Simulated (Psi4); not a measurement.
Single-point calculation, with input and output: C2H8Si

System: C2H8Si, SMILES C[SiH2]C.
Method: MP2/aug-cc-pVDZ, RHF (Psi4 1.11).

The geometry comes from this level: PBE0-D4/def2-TZVP.

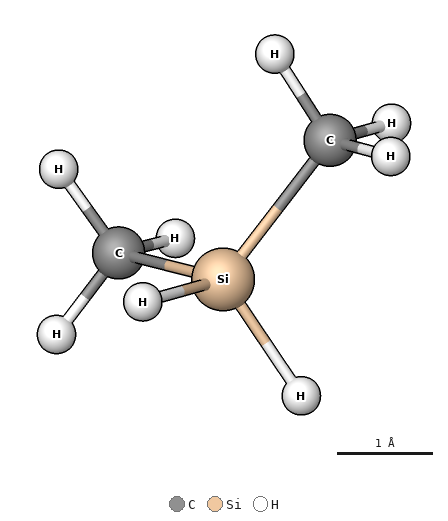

Figure 1. The structure as given in the input (ball-and-stick view, seen at a tilt). Bond lengths as drawn: C–H 1.09 Å, C–Si 1.87 Å and H–Si 1.49 Å.

Summary

| quantity | value |
| --- | --- |
| outcome | converged |
| total energy | −369.763256 hartree |
| SCF energy | −369.343353 hartree |
| MP2 energy | −369.763256 hartree |
| correlation energy | −0.419903 hartree |
| basis functions | 145 |
| HOMO of the SCF reference | −11.95 eV |
| LUMO of the SCF reference | 0.95 eV |
| hardware | 1 thread of Intel Xeon @ 2.90GHz (Ice Lake), 16 GiB of memory available, shared host |
| wall time | 4.5 s |
| peak memory | 0.34 GiB |

Input (run.py)
```python
import psi4

psi4.set_memory('1600 MB')
psi4.set_num_threads(1)
psi4.set_output_file('output.dat', False)

molecule = psi4.geometry("""
0 1
C     -1.050200     0.967200    -0.661200
Si    -0.309200    -0.653200    -0.087600
C      1.346600    -0.392300     0.745700
H     -2.015800     0.806900    -1.146100
H     -0.391700     1.464600    -1.377800
H     -1.204900     1.644900     0.182100
H     -0.139900    -1.564200    -1.256100
H     -1.245100    -1.319300     0.863300
H      2.058200     0.075200     0.060400
H      1.772600    -1.342000     1.077400
H      1.244800     0.255200     1.620300
symmetry c1
""")

psi4.set_options({
    'basis': 'aug-cc-pVDZ',
    'scf_type': 'df',
    'num_frozen_docc': 7,
    'guess': 'sad',
})

e = psi4.energy('mp2', molecule=molecule)
print(f'mp2 energy: {e:.10f} Eh')
```

Run as:
```bash
python run.py
```

Log
```
Psi4 1.11 release

   => Loading Basis Set <=

    Name: AUG-CC-PVDZ
    Role: ORBITAL
    Keyword: BASIS

         ---------------------------------------------------------
                                   SCF
                              RHF Reference
                        1 Threads,   1525 MiB Core
         ---------------------------------------------------------

  ==> Geometry <==

    Molecular point group: c1
    Full point group: C1

    Geometry (in Angstrom), charge = 0, multiplicity = 1:

       Center              X                  Y                   Z               Mass
    ------------   -----------------  -----------------  -----------------  -----------------
         C           -0.966674129046     1.156313111742    -0.637663923824    12.000000000000
         SI          -0.225674129046    -0.464086888258    -0.064063923824    27.976926534650
         C            1.430125870954    -0.203186888258     0.769236076176    12.000000000000
         H           -1.932274129046     0.996013111742    -1.122563923824     1.007825032230
         H           -0.308174129046     1.653713111742    -1.354263923824     1.007825032230
         H           -1.121374129046     1.834013111742     0.205636076176     1.007825032230
         H           -0.056374129046    -1.375086888258    -1.232563923824     1.007825032230
         H           -1.161574129046    -1.130186888258     0.886836076176     1.007825032230
         H            2.141725870954     0.264313111742     0.083936076176     1.007825032230
         H            1.856125870954    -1.152886888258     1.100936076176     1.007825032230
         H            1.328325870954     0.444313111742     1.643836076176     1.007825032230

  Running in c1 symmetry.

  Rotational constants: A =      0.56144  B =      0.19688  C =      0.16283 [cm^-1]
  Rotational constants: A =  16831.47247  B =   5902.31156  C =   4881.57153 [MHz]
  Nuclear repulsion =  114.158504220796615

  Charge       = 0
  Multiplicity = 1
  Electrons    = 34
  Nalpha       = 17
  Nbeta        = 17

  ==> Algorithm <==

  SCF Algorithm Type is DF.
  DIIS enabled.
  MOM disabled.
  Fractional occupation disabled.
  Guess Type is SAD.
  Energy threshold   = 1.00e-08
  Density threshold  = 1.00e-08
  Integral threshold = 1.00e-12

  ==> Primary Basis <==

  Basis Set: AUG-CC-PVDZ
    Blend: AUG-CC-PVDZ
    Number of shells: 69
    Number of basis functions: 145
    Number of Cartesian functions: 151
    Spherical Harmonics?: true
    Max angular momentum: 2

   => Loading Basis Set <=

    Name: (AUG-CC-PVDZ AUX)
    Role: JKFIT
    Keyword: DF_BASIS_SCF

  ==> Integral Setup <==

  DFHelper Memory: AOs need 0.093 GiB; user supplied 1.118 GiB.
  SCF_SUBTYPE=INCORE selected. In-core MEM_DF algorithm will be used.
  Using in-core AOs.

  ==> MemDFJK: Density-Fitted J/K Matrices <==

    J tasked:                   Yes
    K tasked:                   Yes
    wK tasked:                   No
    Memory [MiB]:              1144
    Algorithm:                 Core
    Schwarz Cutoff:           1E-12
    Mask sparsity (%):       0.0000
    Fitting Condition:        1E-10

   => Auxiliary Basis Set <=

  Basis Set: (AUG-CC-PVDZ AUX)
    Blend: AUG-CC-PVDZ-JKFIT
    Number of shells: 192
    Number of basis functions: 556
    Number of Cartesian functions: 632
    Spherical Harmonics?: true
    Max angular momentum: 3

  Minimum eigenvalue in the overlap matrix is 1.6970269615E-04.
  Reciprocal condition number of the overlap matrix is 1.3441140408E-05.
    Using symmetric orthogonalization.

  ==> Pre-Iterations <==

  SCF Guess: Superposition of Atomic Densities via on-the-fly atomic UHF (no occupation information).

   -------------------------
    Irrep   Nso     Nmo
   -------------------------
     A        145     145
   -------------------------
    Total     145     145
   -------------------------

  ==> Iterations <==

                           Total Energy        Delta E     RMS |[F,P]|

   @DF-RHF iter SAD:  -368.61941556016171   -3.68619e+02   0.00000e+00
   @DF-RHF iter   1:  -369.17491136184299   -5.55496e-01   3.56140e-03 ADIIS/DIIS
   @DF-RHF iter   2:  -369.31356962575484   -1.38658e-01   1.52927e-03 ADIIS/DIIS
   @DF-RHF iter   3:  -369.34146519620117   -2.78956e-02   2.54586e-04 ADIIS/DIIS
   @DF-RHF iter   4:  -369.34331568413120   -1.85049e-03   3.51354e-05 DIIS
   @DF-RHF iter   5:  -369.34335141379904   -3.57297e-05   7.11079e-06 DIIS
   @DF-RHF iter   6:  -369.34335292969564   -1.51590e-06   1.17025e-06 DIIS
   @DF-RHF iter   7:  -369.34335297317728   -4.34816e-08   1.75187e-07 DIIS
   @DF-RHF iter   8:  -369.34335297401458   -8.37304e-10   4.54604e-08 DIIS
   @DF-RHF iter   9:  -369.34335297406460   -5.00222e-11   8.91491e-09 DIIS
  Energy and wave function converged.

  ==> Post-Iterations <==

    Orbital Energies [Eh]
    ---------------------

    Doubly Occupied:

       1A    -68.768278     2A    -11.210272     3A    -11.210256
       4A     -6.115867     5A     -4.222066     6A     -4.221988
       7A     -4.221847     8A     -0.959719     9A     -0.928774
      10A     -0.671641    11A     -0.570598    12A     -0.566133
      13A     -0.545479    14A     -0.544937    15A     -0.450817
      16A     -0.445526    17A     -0.439251

    Virtual:

      18A      0.034736    19A      0.047166    20A      0.051116
      21A      0.051388    22A      0.070896    23A      0.071734
      24A      0.077553    25A      0.084080    26A      0.087189
      27A      0.098688    28A      0.121877    29A      0.151663
      30A      0.157555    31A      0.163534    32A      0.168780
      33A      0.171561    34A      0.173228    35A      0.182041
      36A      0.192658    37A      0.207319    38A      0.220955
      39A      0.227893    40A      0.251409    41A      0.253768
      42A      0.257561    43A      0.264839    44A      0.311671
      45A      0.313092    46A      0.356002    47A      0.359002
      48A      0.372142    49A      0.414663    50A      0.418636
      51A      0.427190    52A      0.438467    53A      0.439954
      54A      0.446950    55A      0.458656    56A      0.467378
      57A      0.468519    58A      0.479658    59A      0.487820
      60A      0.496043    61A      0.514451    62A      0.520209
      63A      0.538481    64A      0.539064    65A      0.544279
      66A      0.545085    67A      0.572905    68A      0.577639
      69A      0.593887    70A      0.600022    71A      0.601150
      72A      0.624973    73A      0.654167    74A      0.656550
      75A      0.681425    76A      0.694218    77A      0.698250
      78A      0.700882    79A      0.718159    80A      0.719843
      81A      0.729738    82A      0.735710    83A      0.753028
      84A      0.773861    85A      0.827138    86A      0.851009
      87A      0.858228    88A      0.908624    89A      0.915199
      90A      0.985478    91A      0.999332    92A      1.036061
      93A      1.061650    94A      1.069699    95A      1.089954
      96A      1.122444    97A      1.140137    98A      1.163257
      99A      1.197372   100A      1.208829   101A      1.223883
     102A      1.401255   103A      1.401602   104A      1.407946
     105A      1.421879   106A      1.424139   107A      1.541783
     108A      1.544136   109A      1.556252   110A      1.763660
     111A      1.804367   112A      1.845737   113A      1.846100
     114A      1.893958   115A      1.914675   116A      1.922117
     117A      1.954974   118A      2.012476   119A      2.034604
     120A      2.040870   121A      2.080030   122A      2.081784
     123A      2.141585   124A      2.147031   125A      2.181534
     126A      2.188946   127A      2.220755   128A      2.229930
     129A      2.231536   130A      2.234943   131A      2.267113
     132A      2.351860   133A      2.431169   134A      2.432937
     135A      2.486138   136A      2.530935   137A      2.552423
     138A      2.607492   139A      2.610415   140A      2.844611
     141A      2.869180   142A      2.977497   143A      2.981002
     144A      2.986899   145A      3.039901

    Final Occupation by Irrep:
              A
    DOCC [    17 ]
    NA   [    17 ]
    NB   [    17 ]

  @DF-RHF Final Energy:  -369.34335297406460

   => Energetics <=

    Nuclear Repulsion Energy =            114.1585042207966154
    One-Electron Energy =                -734.8168182432025333
    Two-Electron Energy =                 251.3149610483412459
    Total Energy =                       -369.3433529740646009

Computation Completed

Properties will be evaluated at   0.000000,   0.000000,   0.000000 [a0]

Properties computed using the SCF density matrix

 Multipole Moments:

 ------------------------------------------------------------------------------------
     Multipole            Electronic (a.u.)      Nuclear  (a.u.)        Total (a.u.)
 ------------------------------------------------------------------------------------

 L = 1.  Multiply by 2.5417464519 to convert [e a0] to [Debye]
 Dipole X            :         -0.5680594            0.6948138            0.1267543
 Dipole Y            :         -1.1669865            1.4281526            0.2611661
 Dipole Z            :         -0.1611830            0.1971487            0.0359656
 Magnitude           :                                                    0.2925200

 ------------------------------------------------------------------------------------

	total time  =          3 seconds =       0.05 minutes

  //>>>>>>>>>>>>>>>>>>>>>>>>>>>>>>>>>>>//
  //               DFMP2               //
  //<<<<<<<<<<<<<<<<<<<<<<<<<<<<<<<<<<<//

   => Loading Basis Set <=

    Name: (AUG-CC-PVDZ AUX)
    Role: RIFIT
    Keyword: DF_BASIS_MP2

	 --------------------------------------------------------
	                          DF-MP2
	      2nd-Order Density-Fitted Moller-Plesset Theory
	              RMP2 Wavefunction,   1 Threads

	 --------------------------------------------------------

   => Auxiliary Basis Set <=

  Basis Set: (AUG-CC-PVDZ AUX)
    Blend: AUG-CC-PVDZ-RI
    Number of shells: 144
    Number of basis functions: 420
    Number of Cartesian functions: 482
    Spherical Harmonics?: true
    Max angular momentum: 3

	 --------------------------------------------------------
	                 NBF =   145, NAUX =   420
	 --------------------------------------------------------
	   CLASS    FOCC     OCC    AOCC    AVIR     VIR    FVIR
	   PAIRS       7      17      10     128     128       0
	 --------------------------------------------------------

	-----------------------------------------------------------
	 ==================> DF-MP2 Energies <====================
	-----------------------------------------------------------
	 Reference Energy          =    -369.3433529740646009 [Eh]
	 Singles Energy            =      -0.0000000000000000 [Eh]
	 Same-Spin Energy          =      -0.0852933447435134 [Eh]
	 Opposite-Spin Energy      =      -0.3346094809544379 [Eh]
	 Correlation Energy        =      -0.4199028256979513 [Eh]
	 Total Energy              =    -369.7632557997625327 [Eh]
	-----------------------------------------------------------
	 ================> DF-SCS-MP2 Energies <==================
	-----------------------------------------------------------
	 SCS Same-Spin Scale       =       0.3333333333333333 [-]
	 SCS Opposite-Spin Scale   =       1.2000000000000000 [-]
	 SCS Same-Spin Energy      =      -0.0284311149145045 [Eh]
	 SCS Opposite-Spin Energy  =      -0.4015313771453254 [Eh]
	 SCS Correlation Energy    =      -0.4299624920598299 [Eh]
	 SCS Total Energy          =    -369.7733154661244157 [Eh]
	-----------------------------------------------------------

	total time  =          0 seconds =       0.00 minutes
```

Standard output
```
mp2 energy: -369.7632557998 Eh
```

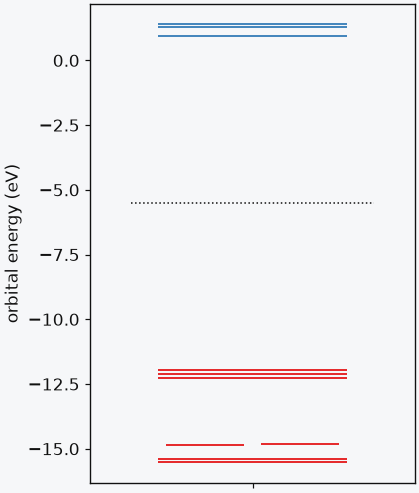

Figure 2. Orbital energies near the frontier (SCF reference); the dotted line parts filled from empty levels, and levels within 0.02 eV of each other stand side by side. Highest filled −11.95 eV, lowest empty 0.95 eV, 12.90 eV apart.
